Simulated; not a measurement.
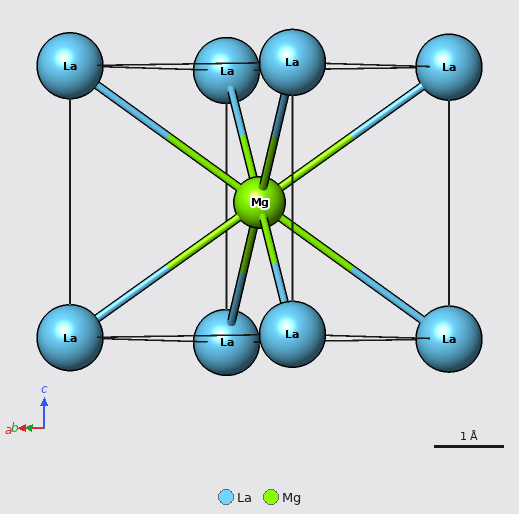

**Figure 1.** The structure as given in the input (ball-and-stick view of the cell of the calculation, seen at an oblique angle). Near neighbours in the crystal (not all of them lie inside the picture): La has 8 Mg at 3.43 Å; Mg has 8 La at 3.43 Å.

**Single-point calculation, with input and output: LaMg**

The run: single-point calculation of LaMg (Pm-3m, 2 atoms in the cell). Method and program: DFT, PBE, plane waves, PAW, no spin polarisation.

The structure was built on a prototype by a generator; it need not be a known phase.

The program's output
```
Warning: scf.convergence.dr2_threshold = 1e-5 eV is looser than this run's default, which is 1e-7 eV or tighter. The error in the forces grows as the threshold's square root, so leave the key out unless less accurate forces are enough
Warning: output.stress: scf.convergence.dr2_threshold = 1e-5 eV is looser than the 2e-10 eV advised for a printed stress (1e-10 eV for each atom of the cell: 2). What an SCF threshold leaves in a stress goes as its square root, and in the free energy as the threshold itself, and one threshold admits the most on a small cell: of the crystals measured, under no hybrid functional and no lock of the moments, on runs that ended without the residual-converged pass, on stresses that held no estimate of that error, the worst erred by over 100 MPa in a component at 1e-7 eV an atom and by under 5 at 1e-10. Set scf.convergence.dr2_threshold to 2e-10 eV or tighter. The threshold is an SCF's pass mark: one that does not reach it within its budget of iterations ends unconverged, or closes short of it on a stop that the run arms, and scf.convergence.dr2_threshold's page says what that costs each kind of run
Engine: dft, aarch64-unknown-linux-gnu
Pseudopotentials: kind: paw
Pseudopotential: La, paw, valence charge 11, recommended cutoff 420 eV (normal), La.paw
Pseudopotential: Mg, paw, valence charge 10, recommended cutoff 420 eV (normal), Mg.paw
Functional definition: PBE
  parameter kappa = 0.804
  parameter beta = 0.06672455060314922
  exchange = pbe_x(kappa = kappa, mu = beta*pi^2/3)
  correlation = pbe_c(beta = beta)
Crystal: 2 atoms, lattice volume = 62.335 Å³
Basis set: ecut = 420 eV, 1213 PW (Γ), exchange–correlation on 54×54×54 points (8 copies of the dense FFT grid, shifted against one another)
Bands: 15, of which v1, the nominal top of the filled ones, is band 11 counted from 1 (10 counted from 0)
Symmetry: 48 space group operations
Space group: Pm-3m (ITA 221), of the structure as read, at distance tolerance 4.0e-5 Å
k-points: 20 of 216
Non-local potential: La, projectors of the file, l = 0: 3, l = 1: 2, l = 2: 2, l = 3: 3
Non-local potential: Mg, projectors of the file, l = 0: 3, l = 1: 2, l = 2: 1
PAW form: soft (Blöchl's): semilocal exchange-correlation on the pseudo side does not see the compensation charge
PAW one-centre angular grid: La, 590 points (default); XC on 64 Gauss nodes
PAW one-centre angular grid: Mg, 110 points (default); XC on 64 Gauss nodes
Initial density: superposition of atomic densities (neutral atoms: chi_scale 0, normalization atom), corrected by the library's trained network
Initial wavefunctions: pseudopotential atomic-orbital guess
Functional: x = pbe(κ = 0.804, μ = 0.2195149727645171), c = pbe(β = 0.06672455060314922)
SCF iter   1: F=—  HF=-8174.116041 eV  |F-HF|=—  |Δ(HF+E_count)|=         —  Δρ=1.85e-3  dr2=2.95e-3  ethr=1.77e-3  ⟨swp⟩=3.8  Hψ=1308  notcnv=0
preconditioner: auto → Resta (q_TF=auto, 2.276 Å⁻¹)  ε∞=15.2  [insulator: Δε(μ)=0.056 eV  Ē_g=2.787 eV  σ=0.050 eV  W_gap=0.53  n_scr=18 (ndim 8)  ℏωp=10.5 eV  f_vac=0.000  D(μ)=2.92/eV (n_scr^D=26)  ε∞_Penn≈15.2]
SCF iter   2: F=—  HF=-8174.115936 eV  |F-HF|=—  |Δ(HF+E_count)|=   1.04e-4  Δρ=1.17e-3  dr2=1.28e-3  ethr=1.40e-5  ⟨swp⟩=2.0  Hψ=590  notcnv=0
preconditioner: auto → Kerker (q_TF=auto, 2.276 Å⁻¹)  [metal: Δε(μ)=0.051 eV  Ē_g=2.781 eV  σ=0.050 eV  W_gap=0.48  n_scr=18 (ndim 8)  ℏωp=10.5 eV  f_vac=0.000  D(μ)=2.99/eV (n_scr^D=26)]
SCF iter   3: F=—  HF=-8174.115918 eV  |F-HF|=—  |Δ(HF+E_count)|=   1.80e-5  Δρ=1.61e-4  dr2=1.48e-5  ethr=6.09e-6  ⟨swp⟩=2.0  Hψ=429  notcnv=0
iter 4 did not close the SCF: its close was put off for the readings that it lacked (scf_convergence_deferred on its scf_iter line)
SCF iter   4: F=-8174.115919 eV  HF=-8174.115919 eV  |F-HF|=1.55e-7  |Δ(HF+E_count)|=   8.06e-7  Δρ=6.20e-5  dr2=1.72e-6  ethr=7.06e-8  ⟨swp⟩=2.1  Hψ=433  notcnv=0
iter 5 did not close the SCF: its close was put off for the readings that it lacked (scf_convergence_deferred on its scf_iter line)
SCF iter   5: F=-8174.115920 eV  HF=-8174.115920 eV  |F-HF|=1.96e-8  |Δ(HF+E_count)|=   5.65e-7  Δρ=9.86e-6  dr2=7.45e-8  ethr=8.21e-9  ⟨swp⟩=2.6  Hψ=473  notcnv=0
SCF iter   6: F=-8174.115920 eV  HF=-8174.115920 eV  |F-HF|=1.05e-9  |Δ(HF+E_count)|=   2.77e-9  Δρ=3.98e-6  dr2=8.11e-9  ethr=3.55e-10  ⟨swp⟩=7.5  Hψ=1858  notcnv=0
SCF 1 converged in 6 iterations: F = -8174.115920 eV  dr2 = 8.11e-9
  greatest PAW one-centre occupation: 1.000 electrons in one spin orbital (limit 2), on the Mg atom at site 1 (counted from 0), in its partial waves of l = 0
SCF converged after 6 iterations
Free energy (F): -8174.115920 eV
Harris-Foulkes:  -8174.115920 eV  (|F-HF|=1.05e-9)
Internal energy: -8174.112042 eV  (E = F + TS)
E sigma→0 (E₀):  -8174.113981 eV
Entropy (-TS):   -0.003878 eV (-1.939 meV/atom)
Fermi energy:    8.406379 eV
--- Per-component energies (eV) ---
  E_band       = -399.911662
  E_kinetic    = 266.264341
  E_local      = -2010.674038  (includes V_loc(G=0)·N_el)
  E_nonlocal   = 190.506249
  E_hartree    = 714.194973
  E_xc         = -167.171516
  E_vxc        = -183.416737  (∫ρ·V_xc dr)
  E_paw        = -5708.257603  (= ΣΔE_a)
  E_vpaw       = -90.979516  (= ΣTr[D̂ρ^β])
  E_aug_tail   = -0.000003  (compensation charges beyond the density's cutoff)
  E_ewald      = -1458.974444
  E_smearing   = -0.003878  (= −TS)
  E_closure    = -0.000000  (closes the sum)
  Σ components = -8174.115920   (vs F -8174.115920, Δ=0.00e0)
--- Forces (eV/Å), atoms counted from 1 ---
  atom   1  La     0.00000000    -0.00000000    -0.00000000
  atom   2  Mg     0.00000000    -0.00000000     0.00000000
  max |Σ_I F_I| component: 2.31e-29 eV/Å
--- Stress (GPa, compression-positive) ---
        0.396038       0.000000       0.000000
        0.000000       0.396038       0.000000
        0.000000       0.000000       0.396038
  P = ⅓ Tr σ = 0.3960 GPa (3.960 kbar)
--- Band table (eV; the first three rows and the last of 20) ---
  k-point 0: bands = ["-67.0240", "-33.7792", "-33.7792", "-33.7792", "-24.4840", "-7.9551", "-7.9551", "-7.9551", "3.6707", "7.8955", "7.8955", "10.0137", "10.0137", "10.0137", "10.0817"]
  k-point 1: bands = ["-67.0240", "-33.7795", "-33.7791", "-33.7791", "-24.4754", "-8.0847", "-7.9436", "-7.9436", "4.0402", "8.0383", "8.0432", "9.8831", "9.9964", "9.9964", "10.0341"]
  k-point 2: bands = ["-67.0240", "-33.7801", "-33.7791", "-33.7791", "-24.4581", "-8.3309", "-7.9204", "-7.9204", "4.9982", "7.5923", "8.4102", "9.8795", "9.8795", "9.8801", "9.8844"]
  k-point 19: bands = ["-67.0239", "-33.7801", "-33.7801", "-33.7801", "-24.3841", "-8.3021", "-8.3021", "-8.3021", "6.9313", "6.9313", "6.9313", "8.7126", "10.0874", "10.0874", "10.0874"]
```

File rho_z.tsv
```
# z_ang	rho[e/angstrom^3]
# format = dft-planar-average/11
# lattice	3.964998789	0.000000000	0.000000000
# lattice	0.000000000	3.964998789	0.000000000
# lattice	0.000000000	0.000000000	3.964998789
# sites	2
# site	57	0.000000000	0.000000000	0.000000000
# site	12	1.982499394	1.982499394	1.982499394
0.000000	4.077649e-1
0.146852	4.021994e-1
0.293704	3.852797e-1
0.440555	3.549926e-1
0.587407	3.090420e-1
0.734259	2.514823e-1
0.881111	1.946354e-1
1.027963	1.509230e-1
1.174814	1.259759e-1
1.321666	1.256318e-1
1.468518	1.847830e-1
1.615370	3.612187e-1
1.762222	6.377222e-1
1.909073	8.602674e-1
2.055925	8.602674e-1
2.202777	6.377222e-1
2.349629	3.612187e-1
2.496481	1.847830e-1
2.643333	1.256318e-1
2.790184	1.259759e-1
2.937036	1.509230e-1
3.083888	1.946354e-1
3.230740	2.514823e-1
3.377592	3.090420e-1
3.524443	3.549926e-1
3.671295	3.852797e-1
3.818147	4.021994e-1
```

File v_z.tsv
```
# z_ang	v_es[eV]	v_tot[eV]
# format = dft-planar-average/11
# xc	pbe
# density_cutoff_ev	1680
# datasets	La=:simpson_from_first_knot:soft	Mg=:simpson_from_first_knot:soft
# lattice	3.964998789	0.000000000	0.000000000
# lattice	0.000000000	3.964998789	0.000000000
# lattice	0.000000000	0.000000000	3.964998789
# sites	2
# site	57	0.000000000	0.000000000	0.000000000
# site	12	1.982499394	1.982499394	1.982499394
0.000000	-4.451260e-1	-1.095683e1
0.146852	-4.233038e-1	-1.088424e1
0.293704	-1.782416e-1	-1.050207e1
0.440555	5.702356e-1	-9.504716e0
0.587407	1.909919e0	-7.802548e0
0.734259	3.612673e0	-5.637560e0
0.881111	5.226199e0	-3.547912e0
1.027963	6.338363e0	-1.967857e0
1.174814	6.869763e0	-1.095016e0
1.321666	6.822419e0	-1.061656e0
1.468518	6.150379e0	-1.860809e0
1.615370	5.034006e0	-3.195233e0
1.762222	3.895303e0	-4.510474e0
1.909073	3.189818e0	-5.305376e0
2.055925	3.189818e0	-5.305376e0
2.202777	3.895303e0	-4.510474e0
2.349629	5.034006e0	-3.195233e0
2.496481	6.150379e0	-1.860809e0
2.643333	6.822419e0	-1.061656e0
2.790184	6.869763e0	-1.095016e0
2.937036	6.338363e0	-1.967857e0
3.083888	5.226199e0	-3.547912e0
3.230740	3.612673e0	-5.637560e0
3.377592	1.909919e0	-7.802548e0
3.524443	5.702356e-1	-9.504716e0
3.671295	-1.782416e-1	-1.050207e1
3.818147	-4.233038e-1	-1.088424e1
```

This output came from the following input.

Input
```yaml
crystal:
  lattice:
    - [3.9649987888, 0.0, 0.0]
    - [0.0, 3.9649987888, 0.0]
    - [0.0, 0.0, 3.9649987888]
  atoms:
    - { symbol: La, position: [0.0, 0.0, 0.0] }
    - { symbol: Mg, position: [0.5, 0.5, 0.5] }
basis:
  ecutwfc: 420
  ecutrho_ratio: 4
kpoints:
  mp_grid: { grid: [6, 6, 6] }
hamiltonian:
  xc: pbe
scf:
  occupations: { method: gaussian, width: 0.05 }
  convergence: { dr2_threshold: 1.0e-05 }
output:
  forces: true
  stress: true
  write_density: true
  write_potential: true
  elf: true
  volumetric_format: npy
```

Launched with:
```bash
dft run input.yaml --threads 4 --pin off --max-ram 6144MiB --backend cpu --events-out ev --progress --plain --runs-dir out
```

Results in brief

| quantity | value |
| --- | --- |
| outcome | converged |
| space group (tolerance 0.01 Å) | Pm-3m (221) |
| electrons treated | 21 |
| free energy | −8174.1159 eV |
| Fermi energy | 8.406 eV |
| pressure | 0.40 GPa |
| largest force (length of the vector) | under 0.001 eV/Å |
| hardware | 4 threads of Arm Neoverse V1, 24 GiB of memory available, shared host |
| wall time | 0.68 s (CPU time 2.1 s) |
| peak memory | 0.33 GiB |

Remarks

Settings chosen away from the usual ones: scf.convergence.dr2_threshold = 1e-05, kpoints.mp_grid.grid = [6, 6, 6]. These settings are looser than, or depart from, a standard set-up, so the numbers are not reference values for this system. The program warns: the SCF threshold is loose for the printed forces; the SCF threshold is looser than advised for the printed stress.
